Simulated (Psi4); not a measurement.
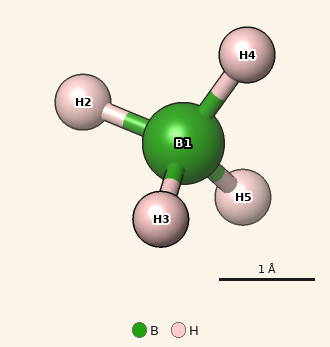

*The input geometry (ball-and-stick view, seen at a tilt; atoms are numbered from 1 in the order of the input).*

# Run report: BH₄ (charge −1), single-point calculation

The run: single-point calculation of BH₄, charge −1. Method and program: MP2.5/jun-cc-pV(D+d)Z, RHF (Psi4 1.11).

The geometry comes from this level: GFN2-xTB.

## The input (run.py)
```python
import psi4

psi4.set_memory(1600000000)
psi4.set_num_threads(1)
psi4.set_output_file('run.log', False)

geom = psi4.geometry("""
-1 1
B
H 1 1.229397
H 1 1.228983 2 109.47434
H 1 1.229431 3 109.45703 2 119.99469
H 1 1.228609 3 109.47822 4 119.99566
no_reorient
no_com
""")

psi4.set_options({
    'freeze_core': True,
    'mp_type': 'df',
    'damping_percentage': 60,
    'print': 2,
    'diis': False,
    'maxiter': 100,
})

energy_value, wavefunction = psi4.energy('mp2.5/jun-cc-pV(D+d)Z', return_wfn=True)
print('E =', round(energy_value, 9))
```

Command:
```bash
python run.py
```

## Log
```
h
    h
    h

    -----------------------------------------------------------------------

    Memory:     1.5 GiB
    Threads:    1
                ecpint, einsums, f̶o̶r̶t̶e̶, gauxc, gcp, g̶d̶m̶a̶, geometric, g̶p̶u̶_̶d̶f̶c̶c̶,
                i̶n̶t̶e̶g̶r̶a̶t̶o̶r̶x̶x̶, i̶p̶i̶, libefp, m̶d̶i̶, m̶p̶2̶d̶, m̶r̶c̶c̶, ooo,
                o̶p̶e̶n̶f̶e̶r̶m̶i̶o̶n̶p̶s̶i̶4̶, pcmsolver, p̶s̶i̶4̶f̶o̶c̶k̶c̶i̶, p̶s̶i̶x̶a̶s̶,
                p̶y̶e̶i̶n̶s̶u̶m̶s̶, r̶e̶s̶p̶, s̶i̶m̶i̶n̶t̶, s̶n̶s̶m̶p̶2̶,
                v̶2̶r̶d̶m̶_̶c̶a̶s̶s̶c̶f̶

    For method 'MP2.5', SCF Algorithm Type (re)set to DISK_DF.

   => Loading Basis Set <=

    Name: JUN-CC-PV(D+D)Z
    Role: ORBITAL
    Keyword: BASIS

         ---------------------------------------------------------
                                   SCF
                              RHF Reference
                        1 Threads,   1525 MiB Core
         ---------------------------------------------------------

  ==> Geometry <==

    Molecular point group: c1
    Full point group: C1

    Geometry (in Angstrom), charge = -1, multiplicity = 1:

       Center              X                  Y                   Z               Mass
    ------------   -----------------  -----------------  -----------------  -----------------
         B            0.000063900069    -0.000000106753    -0.000016416782    11.009305360000
         H            0.000063900069    -0.000000106753     1.229380583218     1.007825032230
         H            0.000063900069     1.158673872626    -0.409740499307     1.007825032230
         H           -1.003903890106    -0.579296972184    -0.409851019703     1.007825032230
         H            1.003078056724    -0.579375627543    -0.409609730133     1.007825032230

  Running in c1 symmetry.

  Rotational constants: A =      4.15319  B =      4.15196  C =      4.15107 [cm^-1]
  Rotational constants: A = 124509.35730  B = 124472.52574  C = 124445.87824 [MHz]
  Nuclear repulsion =   10.192673740989235

  Charge       = -1
  Multiplicity = 1
  Electrons    = 10
  Nalpha       = 5
  Nbeta        = 5

  ==> Algorithm <==

  SCF Algorithm Type is DISK_DF.
  DIIS disabled.
  MOM disabled.
  Fractional occupation disabled.
  Guess Type is SAD.
  Energy threshold   = 1.00e-08
  Density threshold  = 1.00e-08
  Integral threshold = 1.00e-12

  ==> Primary Basis <==

  -AO BASIS SET INFORMATION:
    Name                   = JUN-CC-PV(D+D)Z
    Blend                  = JUN-CC-PV(D+D)Z
    Total number of shells = 20
    Number of primitives   = 44
    Number of AO           = 39
    Number of SO           = 38
    Maximum AM             = 2
    Spherical Harmonics    = TRUE

  -Contraction Scheme:
    Atom   Type   All Primitives // Shells:
   ------ ------ --------------------------
       1     B     18s 5p 1d // 4s 3p 1d
       2     H     4s 1p // 2s 1p
       3     H     4s 1p // 2s 1p
       4     H     4s 1p // 2s 1p
       5     H     4s 1p // 2s 1p

   => Loading Basis Set <=

    Name: (JUN-CC-PV(D+D)Z AUX)
    Role: JKFIT
    Keyword: DF_BASIS_SCF

  ==> Integral Setup <==

  ==> DiskDFJK: Density-Fitted J/K Matrices <==

    J tasked:                  Yes
    K tasked:                  Yes
    wK tasked:                  No
    Integrals threads:           1
    Memory [MiB]:             1144
    Algorithm:                Core
    Integral Cache:           SAVE
    Schwarz Cutoff:          1E-12
    Fitting Condition:       1E-10

   => Auxiliary Basis Set <=

  -AO BASIS SET INFORMATION:
    Name                   = (JUN-CC-PV(D+D)Z AUX)
    Blend                  = JUN-CC-PVDZ-JKFIT
    Total number of shells = 63
    Number of primitives   = 63
    Number of AO           = 191
    Number of SO           = 171
    Maximum AM             = 3
    Spherical Harmonics    = TRUE

  -Contraction Scheme:
    Atom   Type   All Primitives // Shells:
   ------ ------ --------------------------
       1     B     11s 8p 6d 2f // 11s 8p 6d 2f
       2     H     4s 3p 2d // 4s 3p 2d
       3     H     4s 3p 2d // 4s 3p 2d
       4     H     4s 3p 2d // 4s 3p 2d
       5     H     4s 3p 2d // 4s 3p 2d

  Minimum eigenvalue in the overlap matrix is 7.5855200042E-03.
  Reciprocal condition number of the overlap matrix is 1.4585872807E-03.
    Using symmetric orthogonalization.

  ==> Pre-Iterations <==

  SCF Guess: Superposition of Atomic Densities via on-the-fly atomic UHF (no occupation information).

   -------------------------
    Irrep   Nso     Nmo
   -------------------------
     A         38      38
   -------------------------
    Total      38      38
   -------------------------

  ==> Iterations <==

                           Total Energy        Delta E     RMS |[F,P]|

   @DF-RHF iter SAD:   -26.27138109654993   -2.62714e+01   0.00000e+00
   @DF-RHF iter   1:   -26.89226702074771   -6.20886e-01   8.32100e-03 ADIIS
   @DF-RHF iter   2:   -26.96646676433083   -7.41997e-02   2.72896e-03 ADIIS/DAMP=60%
   @DF-RHF iter   3:   -26.81609764417618    1.50369e-01   1.09328e-03 ADIIS/DAMP=60%
   @DF-RHF iter   4:   -26.90240259418628   -8.63050e-02   7.03030e-04 ADIIS/DAMP=60%
   @DF-RHF iter   5:   -26.95103804203861   -4.86354e-02   5.57056e-04 ADIIS/DAMP=60%
   @DF-RHF iter   6:   -26.95682235269850   -5.78431e-03   3.69280e-04 ADIIS/DAMP=60%
   @DF-RHF iter   7:   -26.96067975234540   -3.85740e-03   2.32019e-04 ADIIS/DAMP=60%
   @DF-RHF iter   8:   -26.96583419639481   -5.15444e-03   1.46467e-04 ADIIS/DAMP=60%
   @DF-RHF iter   9:   -26.96967364574779   -3.83945e-03   9.36825e-05 DAMP=60%
   @DF-RHF iter  10:   -26.97220072928357   -2.52708e-03   6.31780e-05 DAMP=60%
   @DF-RHF iter  11:   -26.97303331510831   -8.32586e-04   3.97359e-05 DAMP=60%
   @DF-RHF iter  12:   -26.97373458004093   -7.01265e-04   2.48088e-05 DAMP=60%
   @DF-RHF iter  13:   -26.97409442351482   -3.59843e-04   1.51878e-05 DAMP=60%
   @DF-RHF iter  14:   -26.97432835121092   -2.33928e-04   9.25156e-06 DAMP=60%
   @DF-RHF iter  15:   -26.97446329930837   -1.34948e-04   5.59850e-06 DAMP=60%
   @DF-RHF iter  16:   -26.97454588427699   -8.25850e-05   3.37943e-06 DAMP=60%
   @DF-RHF iter  17:   -26.97459495736464   -4.90731e-05   2.03498e-06 DAMP=60%
   @DF-RHF iter  18:   -26.97462454699106   -2.95896e-05   1.22400e-06 DAMP=60%
   @DF-RHF iter  19:   -26.97464225887081   -1.77119e-05   7.35514e-07 DAMP=60%
   @DF-RHF iter  20:   -26.97465289927117   -1.06404e-05   4.41757e-07 DAMP=60%
   @DF-RHF iter  21:   -26.97465927988803   -6.38062e-06   2.65223e-07 DAMP=60%
   @DF-RHF iter  22:   -26.97466310948483   -3.82960e-06   1.59201e-07 DAMP=60%
   @DF-RHF iter  23:   -26.97466540693717   -2.29745e-06   9.55462e-08 DAMP=60%
   @DF-RHF iter  24:   -26.97466678552464   -1.37859e-06   5.73378e-08 DAMP=60%
   @DF-RHF iter  25:   -26.97466761265253   -8.27128e-07   3.44065e-08 DAMP=60%
   @DF-RHF iter  26:   -26.97466810894063   -4.96288e-07   2.06454e-08 DAMP=60%
   @DF-RHF iter  27:   -26.97466840671168   -2.97771e-07   1.23878e-08 DAMP=60%
   @DF-RHF iter  28:   -26.97466858537550   -1.78664e-07   7.43293e-09 DAMP=60%
   @DF-RHF iter  29:   -26.97466869257367   -1.07198e-07   4.45984e-09 DAMP=60%
   @DF-RHF iter  30:   -26.97466875689270   -6.43190e-08   2.67594e-09 DAMP=60%
   @DF-RHF iter  31:   -26.97466879548415   -3.85914e-08   1.60558e-09 DAMP=60%
   @DF-RHF iter  32:   -26.97466881863903   -2.31549e-08   9.63352e-10 DAMP=60%
   @DF-RHF iter  33:   -26.97466883253192   -1.38929e-08   5.78013e-10 DAMP=60%
   @DF-RHF iter  34:   -26.97466884086769   -8.33576e-09   3.46809e-10 DAMP=60%
  Energy and wave function converged.

  ==> Post-Iterations <==

    Orbital Energies [Eh]
    ---------------------

    Doubly Occupied:

       1A     -7.294507     2A     -0.450525     3A     -0.187003
       4A     -0.186901     5A     -0.186851

    Virtual:

       6A      0.205389     7A      0.205397     8A      0.205402
       9A      0.235460    10A      0.476751    11A      0.476775
      12A      0.476829    13A      0.567862    14A      0.736868
      15A      0.736964    16A      0.737017    17A      1.031702
      18A      1.031779    19A      1.031945    20A      1.049446
      21A      1.112730    22A      1.112742    23A      1.267258
      24A      1.789390    25A      1.789636    26A      1.789919
      27A      1.872526    28A      1.872603    29A      1.872653
      30A      2.270695    31A      2.270739    32A      2.270906
      33A      2.641395    34A      2.641528    35A      2.749861
      36A      2.750198    37A      2.750814    38A      2.878412

    Final Occupation by Irrep:
              A
    DOCC [     5 ]
    NA   [     5 ]
    NB   [     5 ]

  @DF-RHF Final Energy:   -26.97466884086769

   => Energetics <=

    Nuclear Repulsion Energy =             10.1926737409892354
    One-Electron Energy =                 -57.7231108048854225
    Two-Electron Energy =                  20.5557682230285010
    Total Energy =                        -26.9746688408676860

Computation Completed

Properties will be evaluated at   0.000000,   0.000000,   0.000000 [a0]

Properties computed using the SCF density matrix

 Multipole Moments:

 ------------------------------------------------------------------------------------
     Multipole            Electronic (a.u.)      Nuclear  (a.u.)        Total (a.u.)
 ------------------------------------------------------------------------------------

 L = 1.  Multiply by 2.5417464519 to convert [e a0] to [Debye]
 Dipole X            :          0.0016929           -0.0007153            0.0009776
 Dipole Y            :          0.0000382            0.0000012            0.0000394
 Dipole Z            :         -0.0006817            0.0001838           -0.0004979
 Magnitude           :                                                    0.0010978

 ------------------------------------------------------------------------------------

	total time  =          1 seconds =       0.02 minutes
  Constructing Basis Sets for DFOCC...

   => Loading Basis Set <=

    Name: (JUN-CC-PV(D+D)Z AUX)
    Role: JKFIT
    Keyword: DF_BASIS_SCF

   => Loading Basis Set <=

    Name: (JUN-CC-PV(D+D)Z AUX)
    Role: RIFIT
    Keyword: DF_BASIS_CC

  Module DFOCC Options:
  ----------------------------------------------------------------------------
  ACTIVE                        => (empty)
  BASIS_RELATIVISTIC            => (empty)
  BENCH                         => (empty)
  CC_DIIS_MAX_VECS              => (empty)
  CC_DIIS_MIN_VECS              => (empty)
  CC_LAMBDA                     => (empty)
  CC_MAXITER                    => (empty)
  CC_TYPE                       => (empty)
  CHOLESKY                      => FALSE           !
  CHOLESKY_TOLERANCE            => (empty)
  CI_TYPE                       => (empty)
  COMPUT_S2                     => (empty)
  CUBEPROP_BASIS_FUNCTIONS      => (empty)
  CUBEPROP_FILEPATH             => (empty)
  CUBEPROP_ISOCONTOUR_THRESHOLD => (empty)
  CUBEPROP_ORBITALS             => (empty)
  CUBEPROP_TASKS                => (empty)
  CUBIC_BASIS_TOLERANCE         => (empty)
  CUBIC_BLOCK_MAX_POINTS        => (empty)
  CUBIC_GRID_OVERAGE            => (empty)
  CUBIC_GRID_SPACING            => (empty)
  CUTOFF                        => (empty)
  DDX                           => (empty)
  DEBUG                         => (empty)
  DERTYPE                       => (empty)
  DF_BASIS_CC                   => (empty)
  DIE_IF_NOT_CONVERGED          => (empty)
  DKH_ORDER                     => (empty)
  DOCC                          => (empty)
  DO_DIIS                       => (empty)
  DO_LEVEL_SHIFT                => (empty)
  DO_SCS                        => FALSE           !
  DO_SOS                        => FALSE           !
  E3_SCALE                      => (empty)
  EKT_IP                        => (empty)
  EXTERNAL_POTENTIAL_SYMMETRY   => (empty)
  E_CONVERGENCE                 => 1e-06           !
  FREEZE_CORE                   => 1               !
  FREEZE_CORE_POLICY            => (empty)
  FROZEN_DOCC                   => (empty)
  FROZEN_UOCC                   => (empty)
  HESS_TYPE                     => (empty)
  INTEGRAL_CUTOFF               => (empty)
  INTEGRAL_PACKAGE              => (empty)
  LEVEL_SHIFT                   => (empty)
  LINEQ_SOLVER                  => (empty)
  LITERAL_CFOUR                 => (empty)
  LS_THC_BASIS_TOLERANCE        => (empty)
  LS_THC_DF                     => (empty)
  LS_THC_PRUNING_SCHEME         => (empty)
  LS_THC_RADIAL_POINTS          => (empty)
  LS_THC_SPHERICAL_POINTS       => (empty)
  LS_THC_S_EPSILON              => (empty)
  LS_THC_WEIGHTS_TOLERANCE      => (empty)
  MAT_NUM_COLUMN_PRINT          => (empty)
  MAX_MOGRAD_CONVERGENCE        => (empty)
  MAX_RADIAL_MOMENT             => (empty)
  MBIS_D_CONVERGENCE            => (empty)
  MBIS_MAXITER                  => (empty)
  MBIS_PRUNING_SCHEME           => (empty)
  MBIS_RADIAL_POINTS            => (empty)
  MBIS_SPHERICAL_POINTS         => (empty)
  MOLDEN_WITH_VIRTUAL           => (empty)
  MOLDEN_WRITE                  => (empty)
  MO_DIIS_NUM_VECS              => (empty)
  MO_MAXITER                    => (empty)
  MO_STEP_MAX                   => (empty)
  MP2_AMP_TYPE                  => (empty)
  MP2_OS_SCALE                  => (empty)
  MP2_SOS_SCALE                 => (empty)
  MP2_SOS_SCALE2                => (empty)
  MP2_SS_SCALE                  => (empty)
  MP2_TYPE                      => (empty)
  MP_TYPE                       => DF              !
  NAT_ORBS                      => FALSE           !
  NUM_FROZEN_DOCC               => (empty)
  NUM_FROZEN_UOCC               => (empty)
  NUM_GPUS                      => (empty)
  OCC_ORBS_PRINT                => (empty)
  OEPROP                        => (empty)
  OO_SCALE                      => (empty)
  OPT_METHOD                    => (empty)
  ORBITAL_OPTIMIZER_PACKAGE     => (empty)
  ORB_OPT                       => FALSE           !
  ORB_RESP_SOLVER               => (empty)
  ORTH_TYPE                     => (empty)
  PARENT_SYMMETRY               => (empty)
  PCG_BETA_TYPE                 => (empty)
  PCG_CONVERGENCE               => (empty)
  PCG_MAXITER                   => (empty)
  PCM                           => (empty)
  PE                            => (empty)
  PPL_TYPE                      => (empty)
  PRINT                         => 2               !
  PRINT_NOONS                   => (empty)
  PROPERTIES                    => (empty)
  PROPERTIES_ORIGIN             => (empty)
  PUREAM                        => (empty)
  QCHF                          => (empty)
  QC_MODULE                     => (empty)
  RAS1                          => (empty)
  RAS2                          => (empty)
  RAS3                          => (empty)
  RAS4                          => (empty)
  READ_SCF_3INDEX               => (empty)
  REGULARIZATION                => (empty)
  REG_PARAM                     => (empty)
  RELATIVISTIC                  => (empty)
  REMP_A                        => (empty)
  RESTRICTED_DOCC               => (empty)
  RESTRICTED_UOCC               => (empty)
  RMS_MOGRAD_CONVERGENCE        => (empty)
  R_CONVERGENCE                 => (empty)
  SCF_TYPE                      => DISK_DF         !
  SCREENING                     => (empty)
  SCS_TYPE                      => (empty)
  SOCC                          => (empty)
  SOS_TYPE                      => (empty)
  TRIPLES_IABC_TYPE             => (empty)
  WFN                           => (empty)
  WFN_TYPE                      => DF-OMP2.5       !
  WRITER_FILE_LABEL             => (empty)
  ZORA_BASIS_TOLERANCE          => (empty)
  ZORA_NR_DEBUG                 => (empty)
  ZORA_PRUNING_SCHEME           => (empty)
  ZORA_RADIAL_POINTS            => (empty)
  ZORA_SPHERICAL_POINTS         => (empty)

	For this residual convergence, default PCG convergence is:     1.00e-07
	For this energy convergence, default residual convergence is:     3.16e-07

 ==============================================================================
 ==============================================================================
 ==============================================================================

                    DF-MP2.5

 ==============================================================================
 ==============================================================================
 ==============================================================================

	MO spaces...

	 FC   OCC   VIR   FV
	----------------------
	  1    4    33    0

	Number of basis functions in the DF-CC basis: 121

	Total memory requirement for DF+CC int:      1.67 MB

	Computing DF-MP2 energy ...
	=======================================================================
	Nuclear Repulsion Energy (a.u.)    :    10.19267374098923
	DF-HF Energy (a.u.)                :   -26.97466884086769
	REF Energy (a.u.)                  :   -26.97466884086769
	DF-MP2 Correlation Energy (a.u.)   :    -0.13666005619218
	DF-MP2 Total Energy (a.u.)         :   -27.11132889705987
	=======================================================================

	=======================================================================
	================ MP2.5 FINAL RESULTS ==================================
	=======================================================================
	Nuclear Repulsion Energy (a.u.)    :    10.19267374098923
	SCF Energy (a.u.)                  :   -26.97466884086769
	REF Energy (a.u.)                  :   -26.97466884086769
	DF-MP3 Correlation Energy (a.u.)   :    -0.16045993679799
	DF-MP3 Total Energy (a.u.)         :   -27.13512877766568
	DF-MP2.5 Correlation Energy (a.u.) :    -0.14855999649509
	DF-MP2.5 Total Energy (a.u.)       :   -27.12322883736277
	=======================================================================

	total time  =          0 seconds =       0.00 minutes
```

## Standard output
```
E = -27.123228837
```

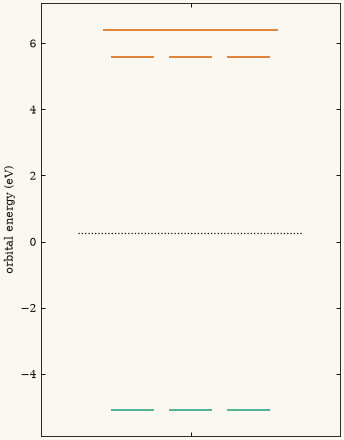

*Orbital energies near the frontier (SCF reference); the dotted line parts filled from empty levels, and levels within 0.02 eV of each other stand side by side.*

Highest filled −5.08 eV, lowest empty 5.59 eV, 10.67 eV apart.

## Summary

- outcome: converged
- total energy: −27.123229 hartree
- SCF energy: −26.974669 hartree
- MP2 energy: −27.111329 hartree
- correlation energy: −0.148560 hartree
- basis functions: 38
- HOMO of the SCF reference: −5.08 eV
- LUMO of the SCF reference: 5.59 eV
- hardware: 1 thread of Intel Xeon @ 3.00GHz (Skylake/Cascade Lake), 64 GiB of memory available, shared host
- wall time: 2.2 s
- peak memory: 0.2 GiB

## Remarks

Settings chosen away from the usual ones: damping_percentage set to 60; print set to 2; diis set to false.
